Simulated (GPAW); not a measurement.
## A C chain with a Zn atom on top of one atom: transmission at several levels: GPAW, dzp

GPAW 26.7.0; GPAW LCAO, PAW setups; Landauer transmission from Green's functions with principal layers (ASE), zero bias.

The script solves lead and junction separately, takes H and S in the orbital basis, and joins semi-infinite leads through their self-energies; the dzp basis is the working standard.

The input, run.py:

```python
import json
import numpy as np
from ase import Atoms
from ase.transport.calculators import TransportCalculator
from gpaw import GPAW, FermiDirac
from gpaw.lcao.tools import get_lcao_hamiltonian
from scipy.linalg import eigh

# The junction with lead layers at both ends, along the third cell vector
device = Atoms(
    ['C', 'C', 'C', 'C', 'C', 'C', 'C', 'Zn', 'C', 'C', 'C', 'C', 'C', 'C'],
    positions=[
        [4.50000, 4.50000, 0.64000],
        [4.50000, 4.50000, 1.92000],
        [4.50000, 4.50000, 3.20000],
        [4.50000, 4.50000, 4.48000],
        [4.50000, 4.50000, 5.76000],
        [4.50000, 4.50000, 7.04000],
        [4.50000, 4.50000, 8.32000],
        [6.25900, 4.50000, 8.32000],
        [4.50000, 4.50000, 9.60000],
        [4.50000, 4.50000, 10.88000],
        [4.50000, 4.50000, 12.16000],
        [4.50000, 4.50000, 13.44000],
        [4.50000, 4.50000, 14.72000],
        [4.50000, 4.50000, 16.00000]],
    cell=[[9.0, 0.0, 0.0], [0.0, 9.0, 0.0], [0.0, 0.0, 16.64]],
    pbc=True)

# One principal layer of the lead: the first 4 atoms of the device
lead = Atoms(
    ['C', 'C', 'C', 'C'],
    positions=[
        [4.50000, 4.50000, 0.64000],
        [4.50000, 4.50000, 1.92000],
        [4.50000, 4.50000, 3.20000],
        [4.50000, 4.50000, 4.48000]],
    cell=[[9.0, 0.0, 0.0], [0.0, 9.0, 0.0], [0.0, 0.0, 5.12]],
    pbc=True)

settings = dict(mode='lcao', basis='dzp', xc='PBE', h=0.2,
                occupations=FermiDirac(0.1), maxiter=250,
                mixer=dict(beta=0.1, nmaxold=8, weight=100.0),
                convergence=dict(density=0.0001))
energies = np.arange(-2, 2 + 1e-9, 0.05)
eta = 0.0001
n1, n2 = 1, 1
# k and -k transmit alike, so half of the mesh across the current serves
mesh = [(i, j) for i in range(n1) for j in range(n2) if (i, j) <= (-i % n1, -j % n2)]
weights = np.array([1 if (i, j) == (-i % n1, -j % n2) else 2 for i, j in mesh]) / (n1 * n2)

# [... helper functions left out ...]
fermi_lead = ground_state(lead, (1, 1, 22), 'lead.txt')
fermi_device = ground_state(device, (1, 1, 5), 'device.txt')
# [... loop over the mesh left out, but for ...]
        # Shift the lead onto the potential of the device's first layer
        shift = ((H[:, 0, 0] - H0[:, 0, 0]) / S0[0, 0]).real.mean()
# [...]
kT = 8.617333e-5 * 200
bias = [0.1, 0.2, 0.5, 1.0, 1.5, 2.0]
# [... integrals and printing left out ...]
```

Command:

```console
OMP_NUM_THREADS=1 OPENBLAS_NUM_THREADS=1 python run.py
```

Q: Predict the conductance; and current through one cell, from the zero-bias transmission against bias.

Each channel passes at most one electron wave, so a value between whole numbers means that at least one channel is partly reflected. Current over bias at the lowest bias computed gives the conductance there: 99.5 μS, or 1.28 G₀ with G₀ = 2e²/h = 77.5 μS.

Numbers from this step:

```yaml
conductance: 1.242 G₀
thermopower: -14.80 μV/K
largest_coupling_past_the_next_principal_layer: 1.03e-4 eV
largest_misfit_of_the_first_principal_layer: 0.07622 eV
shift_that_aligns_the_lead: -0.06902 eV
basis_functions_of_the_junction: 190
basis_functions_of_a_principal_layer: 52
transmission_at_the_fermi_level_one_spin: 1.164
```

One spin. Table of transmission, zone mean by energy, zero at the Fermi level:

```csv
energy (eV),"transmission, zone mean"
-2.0000,1.99
-1.7500,1.99
-1.5000,1.99
-1.2500,1.99
-1.0000,1.99
-0.7500,1.99
-0.5000,1.98
-0.2500,1.91
0.0000,1.16
0.2500,1.94
0.5000,1.98
0.7500,1.99
1.0000,1.99
1.2500,1.99
1.5000,1.99
1.7500,1.99
2.0000,1.99
```

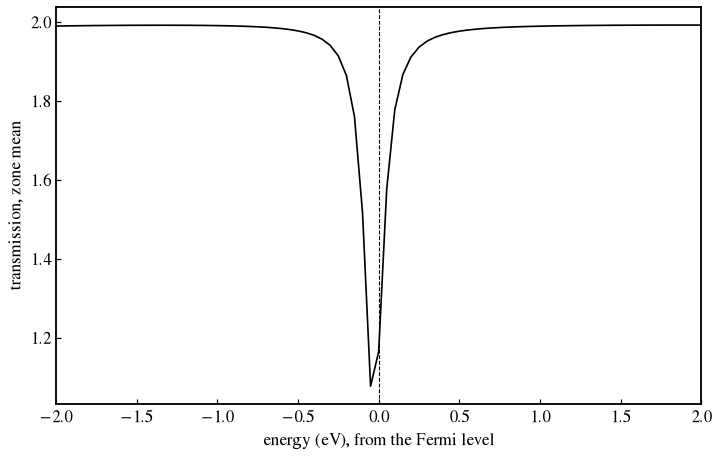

Transmission, zone mean against energy.

Not self-consistent under bias; the bias window is split evenly. Table of current through one cell, from the zero-bias transmission by bias:

```csv
bias (V),"current through one cell, from the zero-bias transmission (μA)"
0.100,9.95
0.200,21.4
0.500,63.6
1.000,139
1.500,216
2.000,293
```

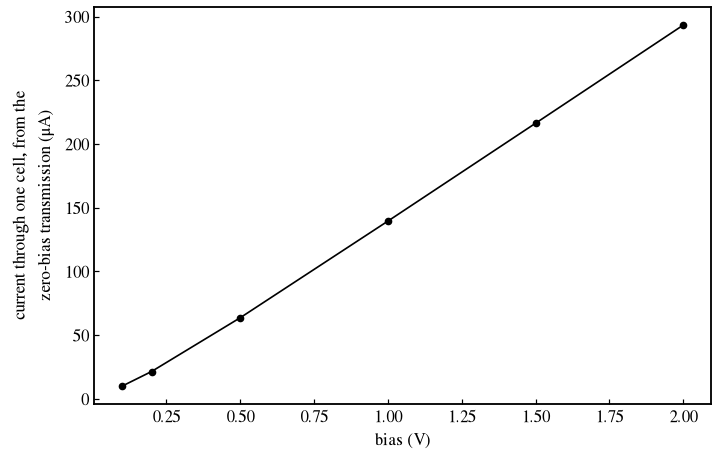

Current through one cell, from the zero-bias transmission, plotted against bias.

The transmission of the three most open eigenchannels by energy, zero at the Fermi level:

```csv
energy (eV),channel 1,channel 2,channel 3
-2.000,0.997,0.992,0
-1.800,0.998,0.993,0
-1.600,0.998,0.993,0
-1.400,0.998,0.994,0
-1.200,0.998,0.993,0
-1.000,0.998,0.992,0
-0.800,0.998,0.990,0
-0.600,0.998,0.985,0
-0.400,0.998,0.968,0
-0.200,0.998,0.866,0
0.000,0.998,0.166,0
0.200,0.998,0.913,0
0.400,0.999,0.970,0
0.600,0.999,0.983,0
0.800,0.999,0.988,0
1.000,0.999,0.991,0
1.200,0.999,0.992,0
1.400,0.999,0.993,0
1.600,0.998,0.993,0
1.800,0.998,0.994,0
2.000,0.998,0.994,0
```

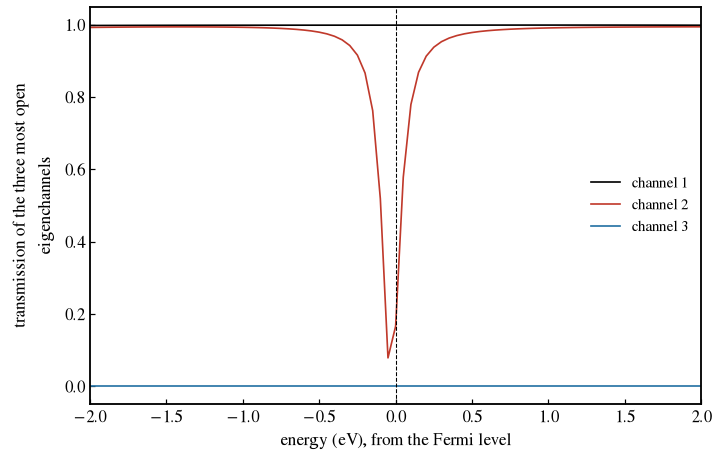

Transmission of the three most open eigenchannels against energy.

Cost of the run (GPAW, transmission, PBE, LCAO, ZnC13, 14 atoms, k-mesh 1×1×5, basis dzp, transverse mesh 1×1): 27 s of wall time on 1 thread of Arm Neoverse V1, shared host.

[Logs are printed without paths, hosts, clocks, repeated set-up lines and the standing remarks that a program may print on its own settings, such as how far it seeks lower states.]

[Hosts, paths, dates, database ids (printed as entryN), source tags and the programs' standing remarks are cut or masked in the printed files.]
